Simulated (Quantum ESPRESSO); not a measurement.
# Band structure of SnSe

A single layer of SnSe with a rectangular cell, 2.7 Å from its lowest to its highest nuclei, with a = 4.381 Å and b = 4.296 Å in the plane. The plot shows bands taken from a PBE calculation with spin–orbit coupling by Quantum ESPRESSO (a plane-wave cutoff of 1415 eV). Dots are the computed points. Zero is the top of the valence band.

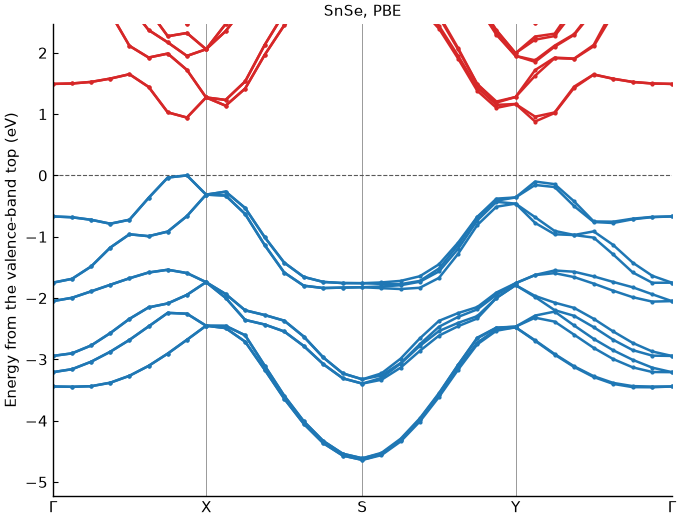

## Questions

1. Where on the path is the highest filled state?
2. Where does the lowest empty state lie?
3. Is the gap on this path direct, and how large is it?

## Answers

1. Between X and Γ (about 12 % of the way from X).
2. Between Y and Γ (about 12 % of the way from Y).
3. Indirect, 0.88 eV; the smallest vertical gap is 0.94 eV.

PBE as a rule gives too small a gap, so the measured one is probably larger.

Wall times in the study that this comes from, which may hold more runs than are used here (Quantum ESPRESSO's pw.x, PBE, spin-orbit, SnSe, 4 atoms, cutoff 104 Ry), all on 8 MPI ranks of Arm Neoverse V1, shared host:

| run | k-mesh | wall time |
| --- | --- | --- |
| SCF | 8×8×1 | 17 min |
| bands at fixed density | – | 4.1 min |

Each time is that of one step. Some steps read the files of earlier runs, which need not all be listed here.

[This study's Quantum ESPRESSO runs used version 7.5.]
